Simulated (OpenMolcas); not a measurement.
# NaCl (charge +1): single-point calculation

The run: single-point calculation of NaCl, charge +1, multiplicity 2. Method and program: HF/STO-3G, UHF (OpenMolcas 26.06).

The geometry is that of the parent species in another charge or spin state. The geometry comes from this level: PBE0-D4/def2-TZVP.

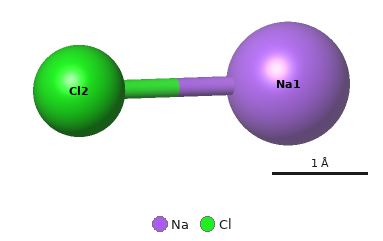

The input geometry (ball-and-stick view, seen at a tilt; atoms are numbered from 1 in the order of the input). Sticks mark near contacts. Bond lengths as drawn: Cl–Na 2.36 Å.

The input:
```
* ClNa Hartree-Fock
>>> EXPORT MOLCAS_PRINT=2
&GATEWAY
BasLib=$CurrDir
Coord=input.xyz
Basis=STO-3G
Group=NoSym
&SEWARD
&SCF
UHF
Charge=1
Spin=2
Scramble=0.25
PrOrbitals=1 1
```

File input.xyz:
```
2

Na    -0.989600     0.304100    -0.517000
Cl     1.019100    -0.364200     0.521000
```

Run as:
```bash
export MOLCAS_MEM=1860
pymolcas step1.input > step1.log
```

The program's output:
```
--- Start Module: gateway ---

                                              &GATEWAY

                       available to each process: 1.9 GB of memory, 1 thread

 Basis Set     1 Label: NA.STO-3G
 Basis set is read from library:.
 basistype.tbl is not found

 Basis Set     2 Label: CL.STO-3G
 Basis set is read from library:.
 basistype.tbl is not found

++    Symmetry information:
      ---------------------

                    Character Table for C1

                             E
                    a        1  x, y, xy, Rz, z, xz, Ry, yz, Rx, I
--

++    Basis set information:
      ----------------------

      Basis set label: NA.STO-3G.........

      Electronic valence basis set:
      ------------------
      Associated Effective Charge  11.000000 au
      Associated Actual Charge     11.000000 au
      Nuclear Model: Point charge

      Shell  nPrim  nBasis  Cartesian Spherical Contaminant
         s       9       3        X
         p       6       2        X

      Basis set label: CL.STO-3G.........

      Electronic valence basis set:
      ------------------
      Associated Effective Charge  17.000000 au
      Associated Actual Charge     17.000000 au
      Nuclear Model: Point charge

      Shell  nPrim  nBasis  Cartesian Spherical Contaminant
         s       9       3        X
         p       6       2        X
--

++    Molecular structure info:
      -------------------------

                    ************************************************
                    **** Cartesian Coordinates / bohr, angstrom ****
                    ************************************************

     Center  Label                x              y              z                     x              y              z
        1      NA1             -1.870073       0.574666      -0.976988             -0.989600       0.304100      -0.517000
        2      CL2              1.925820      -0.688238       0.984547              1.019100      -0.364200       0.521000
--

            Nuclear Potential Energy             41.97073426 au

--- Stop Module: gateway /rc=_RC_ALL_IS_WELL_ ---

--- Start Module: seward ---

                                              &SEWARD

                       available to each process: 1.9 GB of memory, 1 thread

               SEWARD will generate:
                  Multipole Moment integrals up to order  2
                  Kinetic Energy integrals
                  Nuclear Attraction integrals (point charge)
                  One-Electron Hamiltonian integrals
                  Velocity integrals
                  Orbital angular momentum around (  0.4201  -0.1873   0.2065 )
                  Velocity quadrupole around (  0.4201  -0.1873   0.2065 )
                  Two-Electron Repulsion integrals

                   Integrals are discarded if absolute value <: 1.00E-14
                   Integral cutoff threshold is set to       <: 1.00E-16

            Nuclear Potential Energy             41.97073426 au

      Basis set specifications :
      Symmetry species         a
      Basis functions           18

--- Stop Module: seward /rc=_RC_ALL_IS_WELL_ ---

--- Start Module: scf ---

                                                &SCF

                       available to each process: 1.9 GB of memory, 1 thread

++    Input section:
      --------------

      Header of the integral files:

      Cartesian coordinates in angstrom:
      -----------------------------------------------------
      No.  Label        X            Y            Z
      -----------------------------------------------------
       1   NA1       -0.98960000   0.30410000  -0.51700000
       2   CL2        1.01910000  -0.36420000   0.52100000
      -----------------------------------------------------
      Nuclear repulsion energy =   41.97073426
--

++    Orbital specifications:
      -----------------------

      Symmetry species               1
                                     a
      Frozen orbitals                0
      Start temperature = 0.500
      End temperature   = 0.010
      Temperature Factor= 0.460
      Deleted orbitals               0
      Total number of orbitals      18
      Number of basis functions     18
--

      Molecular charge                           1.000

++    Optimization specifications:
      ----------------------------

      SCF Algorithm: Conventional USCF
      D(i)-D(i-1) density differences are used
      Number of density matrices in core                 5
      Maximum number of NDDO SCF iterations            400
      Maximum number of HF SCF iterations              400
      Threshold for SCF energy change             1.00E-09
      Threshold for density matrix                1.00E-04
      Threshold for Fock matrix                   1.50E-04
      Threshold for linear dependence             1.00E-09
      Threshold at which DIIS is turned on        1.50E-01
      Maximum depth in the DIIS procedure                5
      Maximum depth in the BFGS Hessian update          30
      Threshold at which QNR/C2DIIS is turned on  7.50E-02
      Threshold for Norm(delta) (QNR/C2DIIS)      1.00E-03
      All orbitals punched on: UHFORB
--

      Input vectors read from INPORB
      Orbital file label: *Guess orbitals
      Start orbitals are scrambled in order to introduce symmetry breaking

++ Convergence information
                               UHF SCF        iterations: Energy and convergence statistics

Iter     Tot. SCF        One-elec.       Two-elec.     Energy      Max Dij or  Max Fij      DNorm      TNorm      AccCon     Time
         Energy          Energy          Energy        Change      Delta Norm                                                in Sec.
   1  -612.790724803  -926.555751105   271.794292047   0.00E+00    2.96E-01*   1.55E+01*    8.10E+00   8.64E+01   None         0.
   2  -612.929386365  -925.119521400   270.219400779  -1.39E-01*   2.91E-01*   4.35E-01*    3.01E+00   8.62E+01   EDIIS        0.
   3  -614.142466290  -931.001575184   274.888374639  -1.21E+00*   5.77E-02*   6.65E-02*    2.29E+00   8.69E+01   EDIIS        0.
   4  -614.206549419  -930.931652707   274.754369032  -6.41E-02*   1.69E-02*   1.65E-02*    5.31E-01   8.69E+01   EDIIS        0.
   5  -614.325837160  -930.982122157   274.685550742  -1.19E-01*   1.46E-02*   1.07E-02*    9.33E-01   8.69E+01   EDIIS        0.
   6  -614.338708718  -930.973331089   274.663888116  -1.29E-02*   1.17E-02*   5.87E-03*    9.51E-02   8.69E+01   EDIIS        0.
   7  -614.338781515  -930.983545530   274.674029760  -7.28E-05*   1.13E-02*   2.75E-03*    2.65E-02   8.69E+01   EDIIS        0.

       Fermi aufbau procedure completed!
      nOcc(alpha)=   14
      nOcc(beta) =   13

   8  -614.338816039  -930.984066182   274.674515888  -3.45E-05*   1.11E-02*   1.16E-03*    1.79E-02   8.69E+01   c2DIIS       0.
   9  -614.338828789  -930.984311093   274.674748049  -1.27E-05*   1.07E-02*   2.59E-03*    1.71E-02   8.69E+01   QNRc2DIIS    0.
  10  -614.338856253  -930.984665380   274.675074872  -2.75E-05*   2.29E-01*   2.49E-03*    1.60E-02   8.69E+01   QNRc2DIIS    0.
  11  -614.339148968  -930.986099683   274.676216460  -2.93E-04*   1.04E-02*   1.13E-03*    3.39E-01   8.69E+01   QNRc2DIIS    0.
  12  -614.339157793  -930.985895787   274.676003738  -8.83E-06*   3.69E-03*   1.29E-04     1.67E-02   8.69E+01   QNRc2DIIS    0.
  13  -614.339157923  -930.985148356   274.675256178  -1.29E-07*   3.03E-04    3.42E-05     5.48E-03   8.69E+01   QNRc2DIIS    0.
  14  -614.339157927  -930.985355154   274.675462972  -4.25E-09*   3.27E-04    1.00E-05     4.86E-04   8.69E+01   QNRc2DIIS    0.
  15  -614.339157928  -930.985340176   274.675447993  -7.85E-10    4.79E-06    1.22E-06     4.86E-04   8.69E+01   QNRc2DIIS    0.

       Convergence after  15 Iterations
--

 *****************************************************************************************************************************
 *                                             SCF/KS-DFT Program, Final results                                             *
 *                                                       Final Results                                                       *
 *****************************************************************************************************************************

::    Total SCF energy                               -614.3391579276
      One-electron energy                            -930.9853401761
      Two-electron energy                             274.6754479932
      Nuclear repulsion energy                         41.9707342553
      Kinetic energy (interpolated)                   601.7318264169
      Virial theorem                                    1.0209517445
      Total spin, S(S+1)                                0.7502693530
      Total spin, S                                     0.5001346674
      Max non-diagonal density matrix element           0.0000025333
      Max non-diagonal Fock matrix element              0.0000002939

      All orbitals with orbital energies smaller than  E(LUMO)+0.5 are printed

++    Molecular orbitals:
      -------------------

      Title: UHF orbitals (alpha)

      Molecular orbitals for symmetry species 1: a

          Orbital            1         2         3         4         5         6         7         8         9        10
          Energy         -104.0089  -40.5375  -10.6853   -8.1455   -8.1217   -8.1201   -3.0831   -1.7412   -1.7382   -1.7379
          Occ. No.          1.0000    1.0000    1.0000    1.0000    1.0000    1.0000    1.0000    1.0000    1.0000    1.0000

          Orbital           11        12        13        14        15        16        17        18
          Energy           -1.2803   -0.7479   -0.6944   -0.6806    0.1713    0.4437    0.4459    0.5500
          Occ. No.          1.0000    1.0000    1.0000    1.0000    0.0000    0.0000    0.0000    0.0000

--

      All orbitals with orbital energies smaller than  E(LUMO)+0.5 are printed

++    Molecular orbitals:
      -------------------

      Title: UHF orbitals (beta)

      Molecular orbitals for symmetry species 1: a

          Orbital            1         2         3         4         5         6         7         8         9        10
          Energy         -104.0010  -40.5376  -10.6743   -8.1169   -8.1155   -8.1018   -3.0834   -1.7416   -1.7380   -1.7380
          Occ. No.          1.0000    1.0000    1.0000    1.0000    1.0000    1.0000    1.0000    1.0000    1.0000    1.0000

          Orbital           11        12        13        14        15
          Energy           -1.1570   -0.6602   -0.6464   -0.1736    0.1723
          Occ. No.          1.0000    1.0000    1.0000    0.0000    0.0000

--

++    Molecular charges:
      ------------------

      Mulliken charges per centre and basis function type
      ---------------------------------------------------

                            NA1                     CL2
                     alpha        beta       alpha        beta
      1s           2.0183      2.0228      3.0025      2.9993
      2px          1.0099      1.0129      1.9750      1.9603
      2pz          1.0039      1.0041      1.9921      1.5394
      2py          1.0027      1.0022      1.9957      1.4590
      Total        5.0348      5.0421      8.9652      7.9579
      Total             10.0768                 16.9232

      Charge            0.9232                  0.0768

      Total electronic charge=   27.000000

      Total            charge=    1.000000
--

++    Molecular orbitals:
      -------------------

      Title: Natural orbitals

      Molecular orbitals for symmetry species 1: a

          Orbital            1         2         3         4         5         6         7         8         9        10
          Energy         -104.0049  -40.5375  -10.6784   -8.0687   -8.1188   -8.1173   -2.9008   -1.3136   -1.3838   -1.7660
          Occ. No.          2.0000    2.0000    2.0000    2.0000    2.0000    2.0000    2.0000    2.0000    2.0000    2.0000

          Orbital           11        12        13        14        15        16        17        18
          Energy           -1.4791   -1.0023   -1.0720   -0.4605    0.4096    0.4459    0.3136    0.4442
          Occ. No.          2.0000    2.0000    1.9999    1.0000    0.0001    0.0000    0.0000    0.0000

--

++    Molecular properties:
      ---------------------

      Charge (e):
                      =    1.0000
      Dipole Moment (debye):
      Origin of the operator (angstrom)=    0.2223   -0.0991    0.1093
                   X= -5.3308E+00               Y=  1.7736E+00               Z= -2.7547E+00           Total=  6.2571E+00
      Center of Charge (angstrom)
                     X=   -0.88750883               Y=    0.27013362               Z=   -0.46424455
      Quadrupole Moment (debye*angstrom):
      Origin of the operator (angstrom)=    0.2223   -0.0991    0.1093
                  XX= -7.5158E+00              XY= -2.5403E+00              XZ=  3.6121E+00              YY= -1.3011E+01
                  YZ= -3.6791E-01              ZZ= -1.2031E+01
      In traceless form (debye*angstrom)
                  XX=  5.0051E+00              XY= -3.8104E+00              XZ=  5.4182E+00              YY= -3.2374E+00
                  YZ= -5.5186E-01              ZZ= -1.7677E+00
--

--- Stop Module: scf /rc=_RC_ALL_IS_WELL_ ---

.##################.
.# Happy landing! #.
.##################.

    Timing: Wall=1.55 User=1.09 System=0.33
```

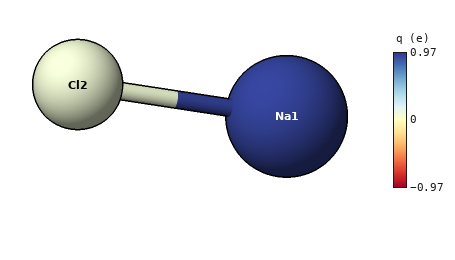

Mulliken charges, as the colour of each atom (ball-and-stick view, seen at a tilt; atoms are numbered from 1 in the order of the input). By element: Na +0.92 and Cl +0.08 e.

Results in brief:

```tsv
quantity	value
outcome	converged
total energy	−614.339158 hartree
basis functions	18
⟨S²⟩	0.750
hardware	1 thread of Arm Neoverse V2, 24 GiB of memory available, shared host
wall time	1.8 s
peak memory	0.37 GiB
```
